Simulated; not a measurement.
# Lu on the In site in InP: how the atoms around it move

Lu on the In site in InP, a crystal with space group F4̄3m: charge state −1, in a supercell of 54 atoms whose total spin moment was set to 1 μB. The atoms were relaxed with r²SCAN.

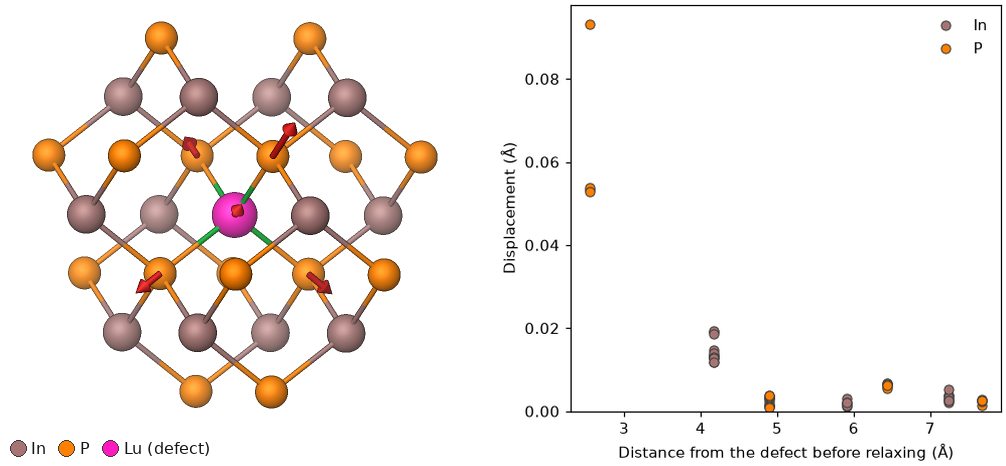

Left: the surroundings of the defect before relaxing, with arrows 16 times as long as the displacements. Right: how far each other atom moves.

The nearest neighbours of the Lu atom are four P. Their distance from it grows from 2.56 to 2.62 Å on average. The largest displacement of another atom is 0.09 Å; beyond 6.3 Å, half the shortest distance between a defect and its periodic image, no atom moves by more than 0.01 Å.

The run (relaxation of atoms, r2SCAN, spin-polarised, LuIn26P27, 54 atoms, charge -1, k-mesh 2×2×2, cutoff 500 eV) took 12 min on 4 threads of Intel Xeon 6975P-C (Granite Rapids), shared host.
